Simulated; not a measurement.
# Molecular dynamics of CH4Cl2Sn (part 2 of 4)

Continued. System: CH4Cl2Sn. Method: RKS PBE0/def2-SVP. It belongs to a series of runs on one base structure; here: dynamics from the highest image of the converged band.

Geometry of the input (Å):
```
Sn -0.4138  0.0499  0.4247
H  0.8392  0.2632  1.6870
Cl 2.1848  -0.3743  0.7425
Cl -0.5569  1.7595  -1.2108
C  -1.0120  -1.7019  -0.6723
H  -0.7876  -2.5989  -0.0797
H  -2.0880  -1.6453  -0.8880
H  -0.4439  -1.7109  -1.6130
```

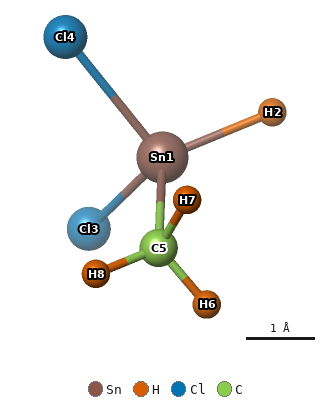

**Figure 1.** The geometry at step 155 of the log (ball-and-stick view, seen at an oblique angle; atoms are numbered from 1 in the order of the input).

Output, continued:
```
md step   107: t =    53.50 fs  T =  1625.5 K  F+E_penalty+E_count = -31962.58994031 eV  E_kin = 1.260637 eV  conserved = -31961.32930289 eV  (25 SCF iters)
md step   108: t =    54.00 fs  T =  1583.2 K  F+E_penalty+E_count = -31962.55707995 eV  E_kin = 1.227860 eV  conserved = -31961.32921958 eV  (25 SCF iters)
md step   109: t =    54.50 fs  T =  1534.8 K  F+E_penalty+E_count = -31962.51948002 eV  E_kin = 1.190301 eV  conserved = -31961.32917899 eV  (25 SCF iters)
md step   110: t =    55.00 fs  T =  1480.6 K  F+E_penalty+E_count = -31962.47745753 eV  E_kin = 1.148266 eV  conserved = -31961.32919116 eV  (25 SCF iters)
md step   111: t =    55.50 fs  T =  1420.0 K  F+E_penalty+E_count = -31962.43052305 eV  E_kin = 1.101292 eV  conserved = -31961.32923068 eV  (25 SCF iters)
md step   112: t =    56.00 fs  T =  1352.0 K  F+E_penalty+E_count = -31962.37777757 eV  E_kin = 1.048528 eV  conserved = -31961.32924929 eV  (24 SCF iters)
md step   113: t =    56.50 fs  T =  1275.8 K  F+E_penalty+E_count = -31962.31865616 eV  E_kin = 0.989454 eV  conserved = -31961.32920209 eV  (24 SCF iters)
md step   114: t =    57.00 fs  T =  1192.1 K  F+E_penalty+E_count = -31962.25362825 eV  E_kin = 0.924558 eV  conserved = -31961.32907067 eV  (24 SCF iters)
md step   115: t =    57.50 fs  T =  1103.2 K  F+E_penalty+E_count = -31962.18450568 eV  E_kin = 0.855636 eV  conserved = -31961.32886950 eV  (23 SCF iters)
md step   116: t =    58.00 fs  T =  1012.9 K  F+E_penalty+E_count = -31962.11424061 eV  E_kin = 0.785602 eV  conserved = -31961.32863814 eV  (24 SCF iters)
md step   117: t =    58.50 fs  T =   925.6 K  F+E_penalty+E_count = -31962.04632105 eV  E_kin = 0.717895 eV  conserved = -31961.32842588 eV  (23 SCF iters)
md step   118: t =    59.00 fs  T =   845.5 K  F+E_penalty+E_count = -31961.98400282 eV  E_kin = 0.655728 eV  conserved = -31961.32827500 eV  (23 SCF iters)
md step   119: t =    59.50 fs  T =   775.5 K  F+E_penalty+E_count = -31961.92964053 eV  E_kin = 0.601432 eV  conserved = -31961.32820834 eV  (24 SCF iters)
md step   120: t =    60.00 fs  T =   717.0 K  F+E_penalty+E_count = -31961.88431064 eV  E_kin = 0.556085 eV  conserved = -31961.32822523 eV  (25 SCF iters)
md step   121: t =    60.50 fs  T =   669.8 K  F+E_penalty+E_count = -31961.84779656 eV  E_kin = 0.519491 eV  conserved = -31961.32830546 eV  (25 SCF iters)
md step   122: t =    61.00 fs  T =   632.4 K  F+E_penalty+E_count = -31961.81888598 eV  E_kin = 0.490469 eV  conserved = -31961.32841698 eV  (24 SCF iters)
md step   123: t =    61.50 fs  T =   602.6 K  F+E_penalty+E_count = -31961.79586151 eV  E_kin = 0.467336 eV  conserved = -31961.32852541 eV  (24 SCF iters)
md step   124: t =    62.00 fs  T =   578.2 K  F+E_penalty+E_count = -31961.77704394 eV  E_kin = 0.448443 eV  conserved = -31961.32860047 eV  (24 SCF iters)
md step   125: t =    62.50 fs  T =   557.9 K  F+E_penalty+E_count = -31961.76127201 eV  E_kin = 0.432650 eV  conserved = -31961.32862175 eV  (28 SCF iters)
md step   126: t =    63.00 fs  T =   541.1 K  F+E_penalty+E_count = -31961.74822283 eV  E_kin = 0.419639 eV  conserved = -31961.32858375 eV  (24 SCF iters)
md step   127: t =    63.50 fs  T =   528.6 K  F+E_penalty+E_count = -31961.73849437 eV  E_kin = 0.409995 eV  conserved = -31961.32849947 eV  (25 SCF iters)
md step   128: t =    64.00 fs  T =   522.2 K  F+E_penalty+E_count = -31961.73339662 eV  E_kin = 0.404997 eV  conserved = -31961.32839968 eV  (25 SCF iters)
md step   129: t =    64.50 fs  T =   523.7 K  F+E_penalty+E_count = -31961.73446795 eV  E_kin = 0.406143 eV  conserved = -31961.32832490 eV  (25 SCF iters)
md step   130: t =    65.00 fs  T =   534.5 K  F+E_penalty+E_count = -31961.74284938 eV  E_kin = 0.414540 eV  conserved = -31961.32830944 eV  (24 SCF iters)
md step   131: t =    65.50 fs  T =   555.0 K  F+E_penalty+E_count = -31961.75876209 eV  E_kin = 0.430398 eV  conserved = -31961.32836454 eV  (25 SCF iters)
md step   132: t =    66.00 fs  T =   583.9 K  F+E_penalty+E_count = -31961.78133981 eV  E_kin = 0.452868 eV  conserved = -31961.32847166 eV  (25 SCF iters)
md step   133: t =    66.50 fs  T =   619.3 K  F+E_penalty+E_count = -31961.80891779 eV  E_kin = 0.480328 eV  conserved = -31961.32858958 eV  (25 SCF iters)
md step   134: t =    67.00 fs  T =   658.9 K  F+E_penalty+E_count = -31961.83965705 eV  E_kin = 0.510982 eV  conserved = -31961.32867551 eV  (25 SCF iters)
md step   135: t =    67.50 fs  T =   700.8 K  F+E_penalty+E_count = -31961.87220738 eV  E_kin = 0.543505 eV  conserved = -31961.32870269 eV  (24 SCF iters)
md step   136: t =    68.00 fs  T =   744.6 K  F+E_penalty+E_count = -31961.90612519 eV  E_kin = 0.577455 eV  conserved = -31961.32867042 eV  (25 SCF iters)
md step   137: t =    68.50 fs  T =   790.8 K  F+E_penalty+E_count = -31961.94189465 eV  E_kin = 0.613294 eV  conserved = -31961.32860099 eV  (24 SCF iters)
md step   138: t =    69.00 fs  T =   840.8 K  F+E_penalty+E_count = -31961.98058806 eV  E_kin = 0.652059 eV  conserved = -31961.32852916 eV  (24 SCF iters)
md step   139: t =    69.50 fs  T =   895.9 K  F+E_penalty+E_count = -31962.02332984 eV  E_kin = 0.694842 eV  conserved = -31961.32848811 eV  (25 SCF iters)
md step   140: t =    70.00 fs  T =   957.1 K  F+E_penalty+E_count = -31962.07077680 eV  E_kin = 0.742278 eV  conserved = -31961.32849852 eV  (24 SCF iters)
md step   141: t =    70.50 fs  T =  1024.1 K  F+E_penalty+E_count = -31962.12278737 eV  E_kin = 0.794224 eV  conserved = -31961.32856343 eV  (25 SCF iters)
md step   142: t =    71.00 fs  T =  1095.6 K  F+E_penalty+E_count = -31962.17836397 eV  E_kin = 0.849695 eV  conserved = -31961.32866937 eV  (25 SCF iters)
md step   143: t =    71.50 fs  T =  1169.6 K  F+E_penalty+E_count = -31962.23585371 eV  E_kin = 0.907061 eV  conserved = -31961.32879290 eV  (23 SCF iters)
md step   144: t =    72.00 fs  T =  1243.5 K  F+E_penalty+E_count = -31962.29331709 eV  E_kin = 0.964410 eV  conserved = -31961.32890758 eV  (24 SCF iters)
md step   145: t =    72.50 fs  T =  1315.1 K  F+E_penalty+E_count = -31962.34894857 eV  E_kin = 1.019958 eV  conserved = -31961.32899011 eV  (23 SCF iters)
md step   146: t =    73.00 fs  T =  1382.8 K  F+E_penalty+E_count = -31962.40144658 eV  E_kin = 1.072422 eV  conserved = -31961.32902495 eV  (23 SCF iters)
md step   147: t =    73.50 fs  T =  1445.7 K  F+E_penalty+E_count = -31962.45025666 eV  E_kin = 1.121247 eV  conserved = -31961.32900936 eV  (23 SCF iters)
md step   148: t =    74.00 fs  T =  1504.3 K  F+E_penalty+E_count = -31962.49561774 eV  E_kin = 1.166662 eV  conserved = -31961.32895539 eV  (23 SCF iters)
md step   149: t =    74.50 fs  T =  1559.5 K  F+E_penalty+E_count = -31962.53837299 eV  E_kin = 1.209484 eV  conserved = -31961.32888927 eV  (26 SCF iters)
md step   150: t =    75.00 fs  T =  1612.7 K  F+E_penalty+E_count = -31962.57955514 eV  E_kin = 1.250707 eV  conserved = -31961.32884819 eV  (23 SCF iters)
md step   151: t =    75.50 fs  T =  1664.6 K  F+E_penalty+E_count = -31962.61982514 eV  E_kin = 1.290961 eV  conserved = -31961.32886454 eV  (23 SCF iters)
md step   152: t =    76.00 fs  T =  1714.9 K  F+E_penalty+E_count = -31962.65899154 eV  E_kin = 1.330043 eV  conserved = -31961.32894841 eV  (23 SCF iters)
md step   153: t =    76.50 fs  T =  1762.3 K  F+E_penalty+E_count = -31962.69585282 eV  E_kin = 1.366767 eV  conserved = -31961.32908595 eV  (23 SCF iters)
md step   154: t =    77.00 fs  T =  1804.1 K  F+E_penalty+E_count = -31962.72843570 eV  E_kin = 1.399197 eV  conserved = -31961.32923859 eV  (23 SCF iters)
md step   155: t =    77.50 fs  T =  1837.7 K  F+E_penalty+E_count = -31962.75459460 eV  E_kin = 1.425236 eV  conserved = -31961.32935838 eV  (23 SCF iters)
md step   156: t =    78.00 fs  T =  1861.0 K  F+E_penalty+E_count = -31962.77271972 eV  E_kin = 1.443305 eV  conserved = -31961.32941444 eV  (23 SCF iters)
md step   157: t =    78.50 fs  T =  1873.2 K  F+E_penalty+E_count = -31962.78221286 eV  E_kin = 1.452813 eV  conserved = -31961.32939990 eV  (23 SCF iters)
md step   158: t =    79.00 fs  T =  1875.1 K  F+E_penalty+E_count = -31962.78358611 eV  E_kin = 1.454252 eV  conserved = -31961.32933371 eV  (23 SCF iters)
md step   159: t =    79.50 fs  T =  1868.2 K  F+E_penalty+E_count = -31962.77816827 eV  E_kin = 1.448918 eV  conserved = -31961.32924981 eV  (30 SCF iters)
md step   160: t =    80.00 fs  T =  1854.6 K  F+E_penalty+E_count = -31962.76757384 eV  E_kin = 1.438392 eV  conserved = -31961.32918152 eV  (31 SCF iters)
md step   161: t =    80.50 fs  T =  1836.1 K  F+E_penalty+E_count = -31962.75316587 eV  E_kin = 1.424014 eV  conserved = -31961.32915145 eV  (30 SCF iters)
md step   162: t =    81.00 fs  T =  1813.6 K  F+E_penalty+E_count = -31962.73569386 eV  E_kin = 1.406529 eV  conserved = -31961.32916483 eV  (30 SCF iters)
md step   163: t =    81.50 fs  T =  1787.1 K  F+E_penalty+E_count = -31962.71520631 eV  E_kin = 1.385996 eV  conserved = -31961.32921045 eV  (31 SCF iters)
md step   164: t =    82.00 fs  T =  1756.1 K  F+E_penalty+E_count = -31962.69121504 eV  E_kin = 1.361947 eV  conserved = -31961.32926791 eV  (31 SCF iters)
md step   165: t =    82.50 fs  T =  1719.7 K  F+E_penalty+E_count = -31962.66301030 eV  E_kin = 1.333695 eV  conserved = -31961.32931485 eV  (31 SCF iters)
md step   166: t =    83.00 fs  T =  1677.1 K  F+E_penalty+E_count = -31962.63001205 eV  E_kin = 1.300679 eV  conserved = -31961.32933274 eV  (31 SCF iters)
md step   167: t =    83.50 fs  T =  1628.2 K  F+E_penalty+E_count = -31962.59206826 eV  E_kin = 1.262759 eV  conserved = -31961.32930912 eV  (30 SCF iters)
md step   168: t =    84.00 fs  T =  1573.6 K  F+E_penalty+E_count = -31962.54964873 eV  E_kin = 1.220408 eV  conserved = -31961.32924119 eV  (31 SCF iters)
md step   169: t =    84.50 fs  T =  1514.7 K  F+E_penalty+E_count = -31962.50388504 eV  E_kin = 1.174747 eV  conserved = -31961.32913796 eV  (27 SCF iters)
md step   170: t =    85.00 fs  T =  1453.7 K  F+E_penalty+E_count = -31962.45642047 eV  E_kin = 1.127399 eV  conserved = -31961.32902183 eV  (31 SCF iters)
md step   171: t =    85.50 fs  T =  1392.7 K  F+E_penalty+E_count = -31962.40905329 eV  E_kin = 1.080127 eV  conserved = -31961.32892582 eV  (31 SCF iters)
md step   172: t =    86.00 fs  T =  1333.7 K  F+E_penalty+E_count = -31962.36322871 eV  E_kin = 1.034346 eV  conserved = -31961.32888248 eV  (31 SCF iters)
md step   173: t =    86.50 fs  T =  1277.3 K  F+E_penalty+E_count = -31962.31955159 eV  E_kin = 0.990644 eV  conserved = -31961.32890774 eV  (30 SCF iters)
md step   174: t =    87.00 fs  T =  1223.1 K  F+E_penalty+E_count = -31962.27755539 eV  E_kin = 0.948565 eV  conserved = -31961.32899058 eV  (30 SCF iters)
md step   175: t =    87.50 fs  T =  1169.2 K  F+E_penalty+E_count = -31962.23588420 eV  E_kin = 0.906789 eV  conserved = -31961.32909506 eV  (30 SCF iters)
md step   176: t =    88.00 fs  T =  1113.6 K  F+E_penalty+E_count = -31962.19285296 eV  E_kin = 0.863678 eV  conserved = -31961.32917467 eV  (30 SCF iters)
md step   177: t =    88.50 fs  T =  1054.7 K  F+E_penalty+E_count = -31962.14716230 eV  E_kin = 0.817969 eV  conserved = -31961.32919376 eV  (31 SCF iters)
md step   178: t =    89.00 fs  T =   992.0 K  F+E_penalty+E_count = -31962.09846104 eV  E_kin = 0.769321 eV  conserved = -31961.32913968 eV  (30 SCF iters)
md step   179: t =    89.50 fs  T =   926.4 K  F+E_penalty+E_count = -31962.04754274 eV  E_kin = 0.718514 eV  conserved = -31961.32902830 eV  (31 SCF iters)
md step   180: t =    90.00 fs  T =   860.3 K  F+E_penalty+E_count = -31961.99611926 eV  E_kin = 0.667226 eV  conserved = -31961.32889339 eV  (31 SCF iters)
md step   181: t =    90.50 fs  T =   796.2 K  F+E_penalty+E_count = -31961.94630994 eV  E_kin = 0.617538 eV  conserved = -31961.32877145 eV  (31 SCF iters)
md step   182: t =    91.00 fs  T =   736.8 K  F+E_penalty+E_count = -31961.90008195 eV  E_kin = 0.571396 eV  conserved = -31961.32868606 eV  (31 SCF iters)
md step   183: t =    91.50 fs  T =   683.7 K  F+E_penalty+E_count = -31961.85888046 eV  E_kin = 0.530242 eV  conserved = -31961.32863842 eV  (30 SCF iters)
md step   184: t =    92.00 fs  T =   638.2 K  F+E_penalty+E_count = -31961.82358919 eV  E_kin = 0.494979 eV  conserved = -31961.32861055 eV  (31 SCF iters)
md step   185: t =    92.50 fs  T =   601.2 K  F+E_penalty+E_count = -31961.79480014 eV  E_kin = 0.466228 eV  conserved = -31961.32857180 eV  (31 SCF iters)
md step   186: t =    93.00 fs  T =   573.5 K  F+E_penalty+E_count = -31961.77325880 eV  E_kin = 0.444763 eV  conserved = -31961.32849562 eV  (31 SCF iters)
md step   187: t =    93.50 fs  T =   556.9 K  F+E_penalty+E_count = -31961.76026529 eV  E_kin = 0.431895 eV  conserved = -31961.32837061 eV  (27 SCF iters)
md step   188: t =    94.00 fs  T =   554.0 K  F+E_penalty+E_count = -31961.75784303 eV  E_kin = 0.429635 eV  conserved = -31961.32820824 eV  (31 SCF iters)
md step   189: t =    94.50 fs  T =   568.0 K  F+E_penalty+E_count = -31961.76855375 eV  E_kin = 0.440511 eV  conserved = -31961.32804324 eV  (31 SCF iters)
md step   190: t =    95.00 fs  T =   602.2 K  F+E_penalty+E_count = -31961.79495082 eV  E_kin = 0.467023 eV  conserved = -31961.32792796 eV  (31 SCF iters)
md step   191: t =    95.50 fs  T =   658.7 K  F+E_penalty+E_count = -31961.83877672 eV  E_kin = 0.510860 eV  conserved = -31961.32791667 eV  (32 SCF iters)
md step   192: t =    96.00 fs  T =   737.6 K  F+E_penalty+E_count = -31961.90013332 eV  E_kin = 0.572086 eV  conserved = -31961.32804703 eV  (32 SCF iters)
md step   193: t =    96.50 fs  T =   836.3 K  F+E_penalty+E_count = -31961.97691582 eV  E_kin = 0.648594 eV  conserved = -31961.32832214 eV  (31 SCF iters)
md step   194: t =    97.00 fs  T =   949.1 K  F+E_penalty+E_count = -31962.06477796 eV  E_kin = 0.736075 eV  conserved = -31961.32870266 eV  (31 SCF iters)
md step   195: t =    97.50 fs  T =  1068.4 K  F+E_penalty+E_count = -31962.15774165 eV  E_kin = 0.828625 eV  conserved = -31961.32911641 eV  (31 SCF iters)
md step   196: t =    98.00 fs  T =  1186.0 K  F+E_penalty+E_count = -31962.24931531 eV  E_kin = 0.919836 eV  conserved = -31961.32947972 eV  (31 SCF iters)
md step   197: t =    98.50 fs  T =  1294.6 K  F+E_penalty+E_count = -31962.33377902 eV  E_kin = 1.004053 eV  conserved = -31961.32972594 eV  (31 SCF iters)
md step   198: t =    99.00 fs  T =  1389.2 K  F+E_penalty+E_count = -31962.40721821 eV  E_kin = 1.077394 eV  conserved = -31961.32982423 eV  (30 SCF iters)
md step   199: t =    99.50 fs  T =  1467.6 K  F+E_penalty+E_count = -31962.46801016 eV  E_kin = 1.138225 eV  conserved = -31961.32978513 eV  (30 SCF iters)
these checks for a lower state are left out or cut short: starts, cluster_reference, orbital_swaps, neighbouring_geometries, increment
1094 factors; integrals over basis functions are off by at most 3.4e-4 eV
mean field evaluation 1440: about -31962.5166 eV, gradient 1.5e-1 eV
mean field -31962.51667911 eV, -1174.6008229854 hartree, gradient 6.3e-6 eV, S^2 0.000000; 0 other end points of the search recorded, 0 dependent functions left out
the calculation of the forces begins
reference -31962.51670753 eV, -1174.6008240296 hartree; 33, 33 occupied and 63, 63 virtual orbitals, 1094 factors
1094 factors; integrals over basis functions are off by at most 3.4e-4 eV
mean field -31962.51667911 eV, -1174.6008229854 hartree, gradient 6.3e-6 eV, S^2 0.000000; 1 other end points of the search recorded, 0 dependent functions left out
the calculation of the forces begins
reference -31962.51670753 eV, -1174.6008240296 hartree; 33, 33 occupied and 63, 63 virtual orbitals, 1094 factors
md step   200: t =   100.00 fs  T =  1530.5 K  F+E_penalty+E_count = -31962.51667911 eV  E_kin = 1.187028 eV  conserved = -31961.32965097 eV  (27 SCF iters)
```

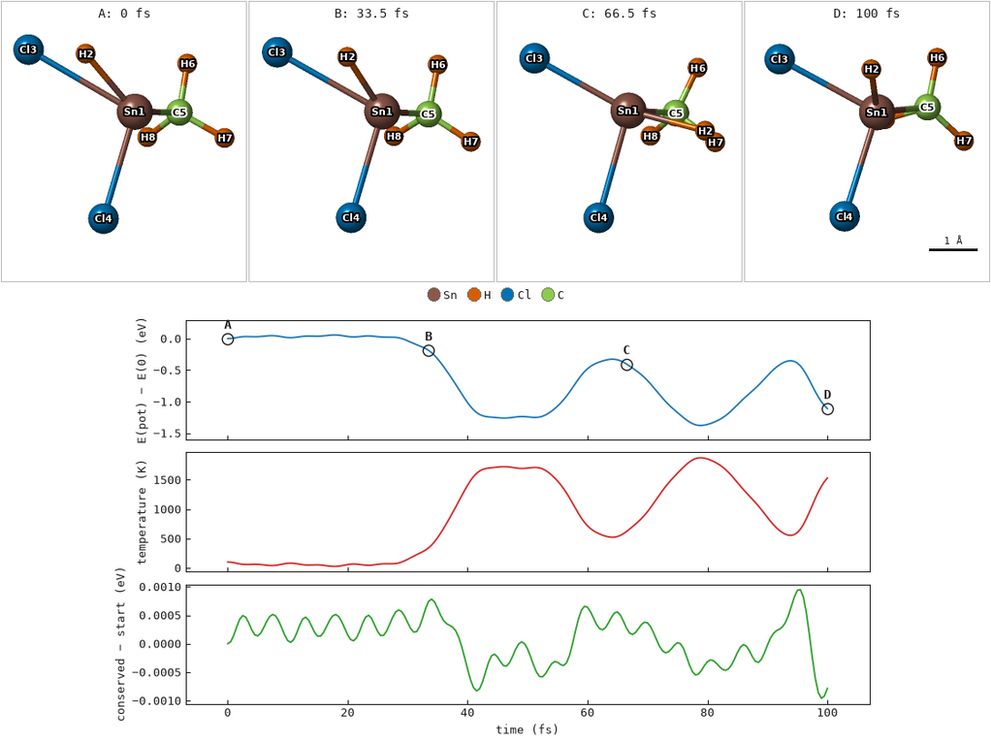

**Figure 2.** Frames of the molecular dynamics (ball-and-stick, seen at a tilt) above the curves, on which the letters mark them. The trajectory kept here has 201 frames over 100 fs. The temperature starts at 100 K, ranges from 26 to 1875 K and averages 1176 K over the second half. The potential energy ends 1.110 eV below its first value. The conserved quantity stays within 0.0019 eV. After an unweighted best fit of the last frame on the first, the root-mean-square displacement is 0.33 Å, and H2 has moved furthest (0.56 Å).

```
Total energy: -31962.51670753 eV, -1174.6008240296 hartree
Atom 0 at    -0.361395     0.017065     0.397191 Å, force     0.626720     0.753847     1.258806 eV/Å
Atom 1 at    -0.146309     0.667121     2.017363 Å, force    -1.166750    -0.168557    -0.516705 eV/Å
Atom 2 at     1.971150    -0.277483     0.677518 Å, force     0.381342    -0.477816    -0.507123 eV/Å
Atom 3 at    -0.461921     1.782569    -1.129435 Å, force    -0.232887     0.145219    -0.164827 eV/Å
Atom 4 at    -1.105692    -1.746337    -0.508931 Å, force     0.431276     0.165944    -0.903236 eV/Å
Atom 5 at    -0.938437    -2.570389     0.174802 Å, force    -0.260868    -0.438119     0.320804 eV/Å
Atom 6 at    -2.007888    -1.837964    -1.149178 Å, force     0.025002     0.420199     0.789993 eV/Å
Atom 7 at    -0.269747    -1.771262    -1.219435 Å, force     0.196166    -0.400718    -0.277712 eV/Å
Dipole moment:    -0.705530    -0.535874     0.092609 e Å
```

Trajectory as extended XYZ (Å, eV, eV/Å), 53 of the 201 frames kept, from step=0 to step=200:
```
8
Properties=species:S:1:pos:R:3:forces:R:3 step=0 time_fs=0.0 energy=-31961.40642 temperature=100.0
Sn   -0.4138    0.0499    0.4247   -0.0005  -0.0005  -0.0015
H     0.8392    0.2632    1.6870   -0.0001   0.0003   0.0011
Cl    2.1848   -0.3743    0.7425    0.0005  -0.0004   0.0001
Cl   -0.5569    1.7595   -1.2108    0.0001   0.0001  -0.0002
C    -1.0120   -1.7019   -0.6723    0.0006   0.0012   0.0013
H    -0.7876   -2.5989   -0.0797    0.0002  -0.0003  -0.0005
H    -2.0880   -1.6453   -0.8880   -0.0004  -0.0006   0.0004
H    -0.4439   -1.7109   -1.6130   -0.0004   0.0002  -0.0007
8
Properties=species:S:1:pos:R:3:forces:R:3 step=4 time_fs=2.0 energy=-31961.38166 temperature=68.6
Sn   -0.4126    0.0501    0.4245    0.1361  -0.0416   0.2349
H     0.8550    0.2612    1.7202   -0.1348  -0.0582  -0.2605
Cl    2.1806   -0.3716    0.7415    0.0035   0.0148   0.0522
Cl   -0.5556    1.7571   -1.2091    0.0016   0.0417  -0.0405
C    -1.0197   -1.7051   -0.6755    1.3477  -0.2237   0.1565
H    -0.7808   -2.6098   -0.0825   -0.1783   0.2652  -0.1433
H    -2.0674   -1.6203   -0.8819   -0.9878  -0.0414  -0.2071
H    -0.4369   -1.7193   -1.6169   -0.1880   0.0433   0.2078
```

The PBE0/def2-SVP dynamics run behind this (8 atoms in its input) took 9.6 min (wall time) on 2 threads of Arm Neoverse V1, with a peak memory of 0.22 GiB. Launch command: `dft run input.yaml --threads 2 --pin off --max-ram 3072MiB --backend cpu --events-out ev --progress --plain --runs-dir out`. The host was shared, and the program was a development build.
